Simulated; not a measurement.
**CH2InNS: density, localisation and related maps**

Input

```
crystal:
  periodic: [false, false, false]
  atoms:
    - {symbol: In, position_ang: [0.743868, 1.301006, 0.005077]}
    - {symbol: H, position_ang: [2.422962, 1.015118, 0.052687]}
    - {symbol: H, position_ang: [-0.328832, 2.624114, -0.031504]}
    - {symbol: N, position_ang: [-0.301032, -0.484781, -0.020397]}
    - {symbol: C, position_ang: [-0.881773, -1.534441, -0.008945]}
    - {symbol: S, position_ang: [-1.655191, -2.921006, 0.003083]}
basis:
  gaussian: {orbitals: def2-TZVP, initial_orbitals: start.molden}
hamiltonian: {xc: pbe0, dispersion: d4}
scf: {omitted_lower_state_checks: [starts]}
output: {orbitals: {seedname: orbitals}}
```

Command:

```sh
dft run in.yaml --threads 4 --pin off --events-out ev --progress --plain --max-ram 3916MiB
```

Geometry: r2SCAN-D4/def2-SVP; core potentials replace the inner electrons of In.

These are results of RKS PBE0-D4/def2-TZVP, not measurements.

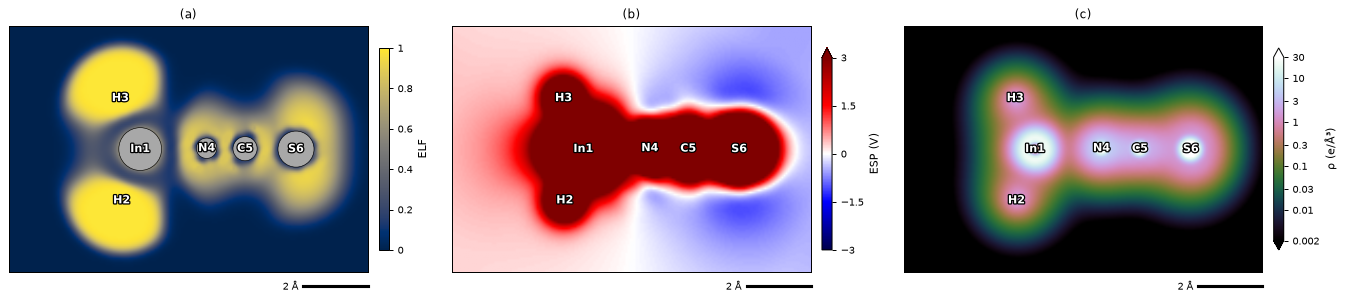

Figure 1. (a) electron localisation function; (b) electrostatic potential; (c) electron density on the molecular plane. Grey discs cover the atomic cores in the ELF map.

Interpret the plot.

Answer. Atoms in the plane: In, H, N, C and S. C–N (1.20 Å): ρ is about 3.2 e/Å³ halfway; the ELF peaks at about 0.85 between the atoms (a multiple bond). C–S (1.59 Å): the density is about 1.7 e/Å³ at the midpoint; the ELF peaks at about 0.90 between the atoms, as expected for a covalent bond. In–N (2.07 Å): ρ is about 0.66 e/Å³ halfway; the ELF peaks at about 0.85 in the valence shell of N, 0.6 Å from its nucleus, and drops to about 0.15 between the two atoms. In–H (1.70 Å): the density is about 1.3 e/Å³ at the midpoint; the ELF climbs to about 1 towards the hydrogen. The ELF also peaks beside S6, away from the bonds: lone-pair regions. In this plane, outside the dense part of the molecule, the potential is most negative (−1.1 V) near S6.

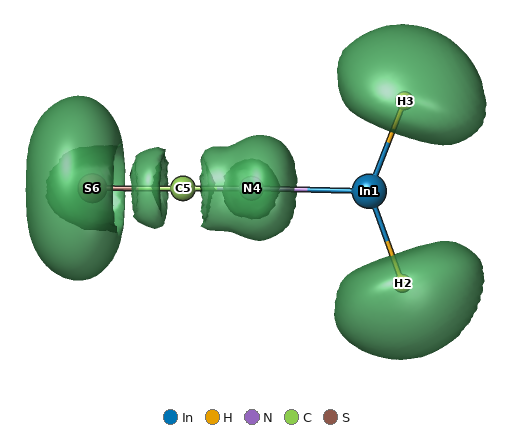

Figure 2. Isosurface of the ELF at 0.75 (green), seen across its widest extent. Only the valence region is drawn (cores and ρ < 0.01 e/Å³ removed).

Identify the bonds, lone pairs and shells in this picture.

Answer. At this value the surface marks out one region between bonded C–S atoms (shared pairs), two regions around hydrogen nuclei, one region on N in which the atom's valence shell and bonds are merged and one ring or bowl of non-bonding electrons around S.

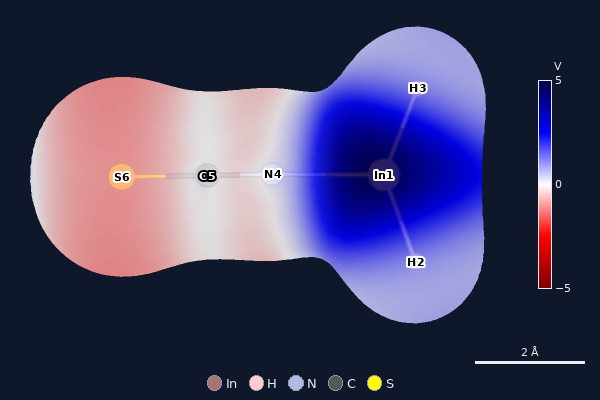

Figure 3. The molecular electrostatic potential painted on the density surface at 0.004 e/bohr³, seen across its widest extent; red is negative and blue positive.

Where is the surface potential most negative and most positive?

Answer. The most negative region (about −1.0 V) lies over S6, the most positive (about +4.8 V) over In1.

Cost: the PBE0-D4/def2-TZVP single point behind this (6 atoms in its input) took 1.6 s (wall time) on 4 threads of Arm Neoverse V2. The host was shared with other jobs. The program was a development build.
